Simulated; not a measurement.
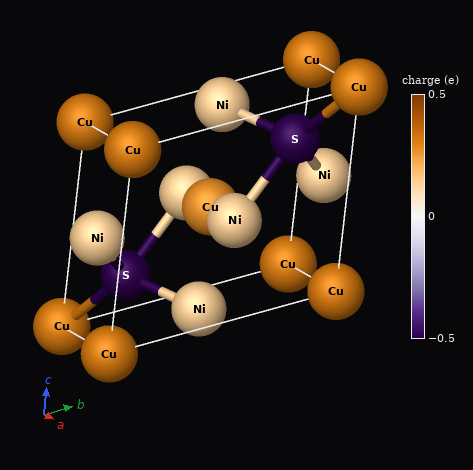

The image is a ball-and-stick drawing of a crystal, viewed slightly off an axis. The outline marks the simulation cell. The atoms of this Cu$_{2}$Ni$_{3}$S$_{2}$ cell are coloured by their Bader charge.

Method used: unnamed code, DFT, PAW plane waves, PBE, spin-orbit. It ran with a kinetic-energy cutoff of 420 eV, Brillouin-zone sampling on a 5×5×5 mesh, Fermi-Dirac smearing of 0.1 eV, spinor wavefunctions. The pressure of the cell is 20 GPa.

**Give the charges by element.**

Most positive: Cu; most negative: S. Charges: about Cu +0.3 e; Ni +0.1 e; S -0.5 e.

The picture shows a generated cell, made by putting these elements into a known structure type (the compound may or may not exist in this form); the geometry isn't optimised. It was run through an electronic-structure code as a DFT input.

At this level of theory the cell isn't at rest (compressed, at 20 GPa and force components up to 2.5 eV/Å), so its distances can differ from those at equilibrium, the more so the softer the solid.

Timing: the run behind this (7 atoms in its input) took 93 s of wall time on 4 threads (processor not recorded). The program was a development build.
